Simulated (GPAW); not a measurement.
# Geometry relaxation of CH$_{3}$FZn (part 1 of 4)

CH$_{3}$FZn, SMILES [CH3][Zn][F], computed with RPBE/plane waves, RKS, dispersion D3(0), scalar-relativistic datasets (GPAW 26.7.0).

The atoms were displaced at random from an optimised geometry. Figures and captions count atoms from 1; the log counts them from 0 in places.

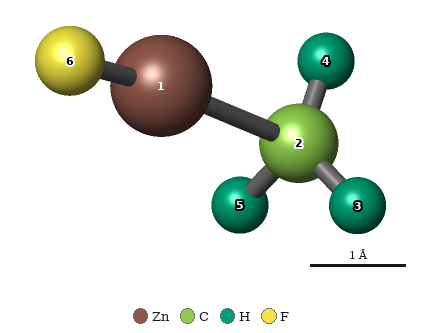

Fig. 1: The input geometry (ball-and-stick view, seen at a tilt; atoms are numbered from 1 in the order of the input). Sticks mark near contacts.

Input (relax.py):
```python
from ase.calculators.mixing import SumCalculator
from ase.io import read, write
from ase.optimize import LBFGSLineSearch
from dftd3.ase import DFTD3
from gpaw import GPAW, PW

# Geometry
system = read('gs.xyz')
system.center(vacuum=5.0)

# GPAW settings
dft = GPAW(mode=PW(520),
           symmetry='off',
           legacy_gpaw=True,
           xc='RPBE',
           maxiter=100,
           txt='-')
system.calc = SumCalculator([DFTD3(method='RPBE', damping='d3zero'), dft])

opt = LBFGSLineSearch(system, trajectory='gs.traj')
converged = opt.run(fmax=0.02, steps=60)
print('Converged:', converged)
print(f'Final energy            {system.get_potential_energy():.5f} eV')
print(f'r(H4-C1): {system.get_distance(4, 1):.4f} Ang')
print(f'r(H2-C1): {system.get_distance(2, 1):.4f} Ang')
write('relaxed.xyz', system)
```

File gs.xyz:
```
6

Zn     0.123448     0.030539    -1.322569
C      0.150324     0.055742     0.834089
H     -0.397880     0.903257     1.077126
H      1.115336    -0.104770     1.065454
H     -0.508460    -0.872377     1.144913
F     -0.051455     0.136746    -2.826595
```

Run on 1 thread of Intel Xeon (Granite Rapids), 64 GiB of memory available, shared host.

Launch command:
```bash
OMP_NUM_THREADS=1 python relax.py
```

Output:
```
___ ___ ___ _ _ _
 |   |   |_  | | | |
 | | | | | . | | | |
 |__ |  _|___|_____|  26.7.0
 |___|_|

units:  Angstrom and eV
cores:  1
OpenMP: False

Versions:
  Python: 3.12.14
  ASE:    3.29.0
  Numpy:  2.5.5
  Scipy:  1.18.1
  Libxc:  7.0.0

        _gpaw.cpython-312-x86_64-linux-gnu.so

Input parameters:
  maxiter: 100
  mode: {ecut: 520.0,
         name: pw}
  symmetry: off
  xc: RPBE

System changes: positions, numbers, cell, pbc, initial_charges, initial_magmoms

Initialize ...

species:
  Zn:
    name:    Zinc
    Z:       30.0
    valence: 12
    core:    18
    charge:  0.0  # [|e|]
    file:    Zn.RPBE.gz
    compensation charges:
      type: gauss
      rc: 0.37  # [Å]
      lmax: 2
    cutoffs:
      filter: 2.14  # [Å]
      core: 2.28  # [Å]
    projectors
    | kind |    occ | energy [eV] | rcut [Å] |
    |------|--------|-------------|----------|
    |   4s |  2.000 |      -5.882 |    1.286 |
    |   4p |  0.000 |      -1.115 |    1.270 |
    |   3d | 10.000 |     -10.078 |    1.180 |
    |    s |        |      21.329 |    1.286 |
    |    p |        |      26.096 |    1.270 |
    |    d |        |      17.133 |    1.180 |

    Using partial waves for Zn as LCAO basis

  C:
    name:    Carbon
    Z:       6.0
    valence: 4
    core:    2
    charge:  0.0  # [|e|]
    file:    C.RPBE.gz
    compensation charges:
      type: gauss
      rc: 0.20  # [Å]
      lmax: 2
    cutoffs:
      filter: 1.14  # [Å]
      core: 1.14  # [Å]
    projectors
    | kind |    occ | energy [eV] | rcut [Å] |
    |------|--------|-------------|----------|
    |   2s |  2.000 |     -13.815 |    0.635 |
    |   2p |  2.000 |      -5.254 |    0.635 |
    |    s |        |      13.396 |    0.635 |
    |    p |        |      21.957 |    0.635 |
    |    d |        |       0.000 |    0.635 |

    Using partial waves for C as LCAO basis

  H:
    name:    Hydrogen
    Z:       1.0
    valence: 1
    core:    0
    charge:  0.0  # [|e|]
    file:    H.RPBE.gz
    compensation charges:
      type: gauss
      rc: 0.15  # [Å]
      lmax: 2
    cutoffs:
      filter: 0.85  # [Å]
      core: 0.53  # [Å]
    projectors
    | kind |    occ | energy [eV] | rcut [Å] |
    |------|--------|-------------|----------|
    |   1s |  1.000 |      -6.572 |    0.476 |
    |    s |        |      20.639 |    0.476 |
    |    p |        |       0.000 |    0.476 |

    Using partial waves for H as LCAO basis

  F:
    name:    Fluorine
    Z:       9.0
    valence: 7
    core:    2
    charge:  0.0  # [|e|]
    file:    F.RPBE.gz
    compensation charges:
      type: gauss
      rc: 0.20  # [Å]
      lmax: 2
    cutoffs:
      filter: 1.14  # [Å]
      core: 0.74  # [Å]
    projectors
    | kind |    occ | energy [eV] | rcut [Å] |
    |------|--------|-------------|----------|
    |   2s |  2.000 |     -29.979 |    0.635 |
    |   2p |  5.000 |     -11.057 |    0.635 |
    |    s |        |      -2.768 |    0.635 |
    |    p |        |      16.154 |    0.635 |
    |    d |        |       0.000 |    0.635 |

    Using partial waves for F as LCAO basis

Reference energy: -52650.864946  # eV

Spin-paired calculation

Convergence criteria:
 Maximum [total energy] change in last 3 cyles: 0.0005 eV / valence electron
 Maximum integral of absolute [dens]ity change: 0.0001 electrons / valence electron
 Maximum integral of absolute [eigenst]ate change: 4e-08 eV^2 / valence electron
 Maximum number of scf [iter]ations: 100
 (Square brackets indicate name in SCF output, whereas a 'c' in
 the SCF output indicates the quantity has converged.)

Symmetries present (total): 1

  ( 1  0  0)
  ( 0  1  0)
  ( 0  0  1)

1 k-point (Gamma)
1 k-point in the irreducible part of the Brillouin zone
       k-points in crystal coordinates                weights
   0:     0.00000000    0.00000000    0.00000000          1/1

Wave functions: Plane wave expansion
  Cutoff energy: 520.000 eV
  Number of coefficients: 51455 (reduced to 25728)
  Pulay-stress correction: 0.000000 eV/Ang^3 (de/decut=0.000000)
  Using FFTW library
  ScaLapack parameters: grid=1x1, blocksize=None
  Wavefunction extrapolation:
    Improved wavefunction reuse through dual PAW basis

Occupation numbers: # Zero width

Eigensolver
   Davidson(niter=2)

Densities:
  Coarse grid: 63*63*75 grid
  Fine grid: 126*126*150 grid
  Total Charge: 0.000000

Density mixing:
  Method: separate
  Backend: msr1
  Linear mixing parameter: 0.05
  old densities: 10
  Width of damping distribution: 1.1
  Damping of long wavelength oscillations: 20

Hamiltonian:
  XC and Coulomb potentials evaluated on a 126*126*150 grid
  Using the RPBE Exchange-Correlation functional
  External potential:
    NoExternalPotential

XC parameters: RPBE with 2 nearest neighbor stencil

Memory estimate:
  Process memory now: 247.96 MiB
  Calculator: 271.28 MiB
    Density: 200.57 MiB
      Arrays: 59.05 MiB
      Localized functions: 96.10 MiB
      Mixer: 45.42 MiB
    Hamiltonian: 41.39 MiB
      Arrays: 38.61 MiB
      XC: 0.00 MiB
      Poisson: 0.00 MiB
      vbar: 2.78 MiB
    Wavefunctions: 29.32 MiB
      Arrays psit_nG: 7.85 MiB
      Eigensolver: 9.85 MiB
      Projections: 0.01 MiB
      Projectors: 5.50 MiB
      PW-descriptor: 6.12 MiB

Total number of cores used: 1

Number of atoms: 6
Number of atomic orbitals: 20
Number of bands in calculation: 20
Number of valence electrons: 26
Bands to converge: occupied

... initialized

Initializing position-dependent things.

Density initialized from atomic densities
Creating initial wave functions:
  20 bands from LCAO basis set

        .----------------------------.
       /|                            |
      / |                            |
     /  |                            |
    /   |                            |
   /    |                            |
  /     |                            |
 *      |                            |
 |      |                            |
 |      |         H                  |
 |      |       H  C H               |
 |      |                            |
 |      |                            |
 |      |          Zn                |
 |      |         F                  |
 |      |                            |
 |      |                            |
 |      .----------------------------.
 |     /                            /
 |    /                            /
 |   /                            /
 |  /                            /
 | /                            /
 |/                            /
 *----------------------------*

Atomic positions and initial magnetic moments

Positions:
   0 Zn     5.631908    5.902916    6.504026    ( 0.0000,  0.0000,  0.0000)
   1 C      5.658784    5.928119    8.660684    ( 0.0000,  0.0000,  0.0000)
   2 H      5.110580    6.775634    8.903721    ( 0.0000,  0.0000,  0.0000)
   3 H      6.623796    5.767607    8.892049    ( 0.0000,  0.0000,  0.0000)
   4 H      5.000000    5.000000    8.971508    ( 0.0000,  0.0000,  0.0000)
   5 F      5.457005    6.009123    5.000000    ( 0.0000,  0.0000,  0.0000)

Unit cell:
           periodic     x           y           z      points  spacing
  1. axis:    no    11.623796    0.000000    0.000000    63     0.1845
  2. axis:    no     0.000000   11.775634    0.000000    63     0.1869
  3. axis:    no     0.000000    0.000000   13.971508    75     0.1863

  Lengths:  11.623796  11.775634  13.971508
  Angles:   90.000000  90.000000  90.000000

Effective grid spacing dv^(1/3) = 0.1859

iter:   1 00:00:03   -27.068755
iter:   2 00:00:04   -26.116940   -0.46  -0.84
iter:   3 00:00:05   -22.556099   -0.38  -0.89
iter:   4 00:00:06   -22.536675   -0.86  -1.43
iter:   5 00:00:07   -22.520170   -1.44  -1.59
iter:   6 00:00:08   -22.522227   -1.89  -2.06
iter:   7 00:00:10   -22.522909c  -2.74  -2.59
iter:   8 00:00:11   -22.522404c  -3.15  -2.63
iter:   9 00:00:12   -22.522493c  -3.36  -3.23
iter:  10 00:00:14   -22.522532c  -3.86  -3.27
iter:  11 00:00:15   -22.522563c  -4.66  -3.80
iter:  12 00:00:16   -22.522569c  -5.27  -3.89
iter:  13 00:00:17   -22.522568c  -5.85  -4.06c
iter:  14 00:00:19   -22.522569c  -6.36  -4.43c
iter:  15 00:00:20   -22.522568c  -7.00  -4.61c
iter:  16 00:00:21   -22.522568c  -7.52c -4.96c

Converged after 16 iterations.

Dipole moment: (0.059630, -0.031465, 0.274162) |e|*Ang

Energy contributions relative to reference atoms: (reference = -52650.864946)

Kinetic:        +42.077265
Potential:      -40.384499
External:        +0.000000
XC:             -24.454264
Entropy (-ST):   +0.000000
Local:           +0.238930
SIC:             +0.000000
--------------------------
Free energy:    -22.522568
Extrapolated:   -22.522568

 Band  Eigenvalues  Occupancy
    0    -28.77131    2.00000
    1    -16.57928    2.00000
    2    -12.61438    2.00000
    3    -11.89820    2.00000
    4    -11.87471    2.00000
    5    -11.03881    2.00000
    6    -11.03521    2.00000
    7    -10.40349    2.00000
    8     -9.01655    2.00000
    9     -8.57708    2.00000
   10     -8.24086    2.00000
   11     -8.17059    2.00000
   12     -6.46879    2.00000
   13     -1.28015    0.00000
   14     -0.37793    0.00000
   15     -0.33839    0.00000
   16      0.12288    0.00000
   17      0.36573    0.00000
   18      0.75221    0.00000
   19      0.95865    0.00000

Fermi level: -3.87447

Gap: 5.189 eV
Transition (v -> c):
  (s=0, k=0, n=12, [0.00, 0.00, 0.00]) -> (s=0, k=0, n=13, [0.00, 0.00, 0.00])
No difference between direct/indirect transitions

Forces in eV/Ang:
  0 Zn    1.14150   -0.69554   13.89816
  1 C    -4.06954   -3.47261   -3.44865
  2 H    -0.49841    1.99613    0.83253
  3 H     3.48702   -0.05411    1.36978
  4 H     1.21964    1.46507   -0.52208
  5 F    -1.22818    0.73075  -12.11077

                 Step     Time          Energy          fmax
LBFGSLineSearch:    0 00:00:22      -22.659463       14.020665
System changes: positions

Initializing position-dependent things.

Density initialized from wave functions
        .----------------------------.
       /|                            |
      / |                            |
     /  |                            |
    /   |                            |
   /    |                            |
  /     |                            |
 *      |                            |
 |      |                            |
 |      |         H                  |
 |      |        HC  H               |
 |      |                            |
 |      |          Zn                |
 |      |                            |
 |      |                            |
 |      |         F                  |
 |      |                            |
 |      .----------------------------.
 |     /                            /
 |    /                            /
 |   /                            /
 |  /                            /
 | /                            /
 |/                            /
 *----------------------------*

Atomic positions and initial magnetic moments

Positions:
   0 Zn     5.648108    5.892905    6.703117    ( 0.0000,  0.0000,  0.0000)
   1 C      5.600754    5.878616    8.611532    ( 0.0000,  0.0000,  0.0000)
   2 H      5.103342    6.804362    8.915312    ( 0.0000,  0.0000,  0.0000)
   3 H      6.673848    5.766813    8.911345    ( 0.0000,  0.0000,  0.0000)
   4 H      5.017275    5.020724    8.963615    ( 0.0000,  0.0000,  0.0000)
   5 F      5.439488    6.019546    4.827337    ( 0.0000,  0.0000,  0.0000)

Unit cell:
           periodic     x           y           z      points  spacing
  1. axis:    no    11.623796    0.000000    0.000000    63     0.1845
  2. axis:    no     0.000000   11.775634    0.000000    63     0.1869
  3. axis:    no     0.000000    0.000000   13.971508    75     0.1863

  Lengths:  11.623796  11.775634  13.971508
  Angles:   90.000000  90.000000  90.000000

Effective grid spacing dv^(1/3) = 0.1859

iter:   1 00:00:23   -24.934403   +0.84
iter:   2 00:00:24   -25.055006   -0.07  -1.36
iter:   3 00:00:25   -24.329755   -0.47  -1.35
iter:   4 00:00:27   -24.267078   -1.11  -1.65
iter:   5 00:00:28   -24.277475   -1.63  -1.89
iter:   6 00:00:29   -24.275497c  -2.13  -2.24
iter:   7 00:00:31   -24.275985c  -2.59  -2.50
iter:   8 00:00:32   -24.276352c  -2.91  -3.09
iter:   9 00:00:33   -24.276529c  -3.59  -3.08
iter:  10 00:00:34   -24.276570c  -4.21  -3.52
iter:  11 00:00:35   -24.276583c  -4.55  -3.71
iter:  12 00:00:37   -24.276589c  -5.20  -4.06c
iter:  13 00:00:39   -24.276590c  -5.50  -4.16c
iter:  14 00:00:40   -24.276591c  -5.95  -4.50c
iter:  15 00:00:41   -24.276591c  -6.36  -4.71c
iter:  16 00:00:43   -24.276591c  -6.69  -5.07c
iter:  17 00:00:44   -24.276591c  -7.03  -5.30c
iter:  18 00:00:45   -24.276591c  -7.42c -5.55c

Converged after 18 iterations.

Dipole moment: (0.106959, -0.055887, 0.734117) |e|*Ang

Energy contributions relative to reference atoms: (reference = -52650.864946)

Kinetic:        +21.127988
Potential:      -23.868874
External:        +0.000000
XC:             -21.794786
Entropy (-ST):   +0.000000
Local:           +0.259081
SIC:             +0.000000
--------------------------
Free energy:    -24.276591
Extrapolated:   -24.276591

 Band  Eigenvalues  Occupancy
    0    -26.36722    2.00000
    1    -17.14721    2.00000
    2    -11.66080    2.00000
    3    -11.52678    2.00000
    4    -11.47530    2.00000
    5    -11.32843    2.00000
    6    -11.32639    2.00000
    7    -10.00055    2.00000
    8     -9.72814    2.00000
    9     -8.52248    2.00000
   10     -7.38389    2.00000
   11     -7.29028    2.00000
   12     -7.23024    2.00000
   13     -1.70840    0.00000
   14     -0.62948    0.00000
   15     -0.57435    0.00000
   16     -0.08023    0.00000
   17      0.37665    0.00000
   18      0.65977    0.00000
   19      0.72184    0.00000

Fermi level: -4.46932

Gap: 5.522 eV
Transition (v -> c):
  (s=0, k=0, n=12, [0.00, 0.00, 0.00]) -> (s=0, k=0, n=13, [0.00, 0.00, 0.00])
No difference between direct/indirect transitions

Forces in eV/Ang:
  0 Zn   -0.54563    0.13498   -2.03897
  1 C     0.69167   -0.39748   -0.12066
  2 H     0.29006    0.16230    0.28977
  3 H    -0.75548    0.33990    0.26788
  4 H     0.01938   -0.09864    0.03998
  5 F     0.28859   -0.18465    1.56997

LBFGSLineSearch:    1 00:00:46      -24.417999        2.147408
System changes: positions

Initializing position-dependent things.

Density initialized from wave functions
        .----------------------------.
       /|                            |
      / |                            |
     /  |                            |
    /   |                            |
   /    |                            |
  /     |                            |
 *      |                            |
 |      |                            |
 |      |         H                  |
 |      |        HC  H               |
 |      |                            |
 |      |          Zn                |
 |      |                            |
 |      |                            |
 |      |         F                  |
 |      |                            |
 |      .----------------------------.
 |     /                            /
 |    /                            /
 |   /                            /
 |  /                            /
 | /                            /
 |/                            /
 *----------------------------*

Atomic positions and initial magnetic moments
```

Timing: the GPAW run behind this (6 atoms in its input) took 5.1 min of wall time on one thread of Intel Xeon 6975P-C (Granite Rapids). The machine was shared with other jobs, which can slow a run.
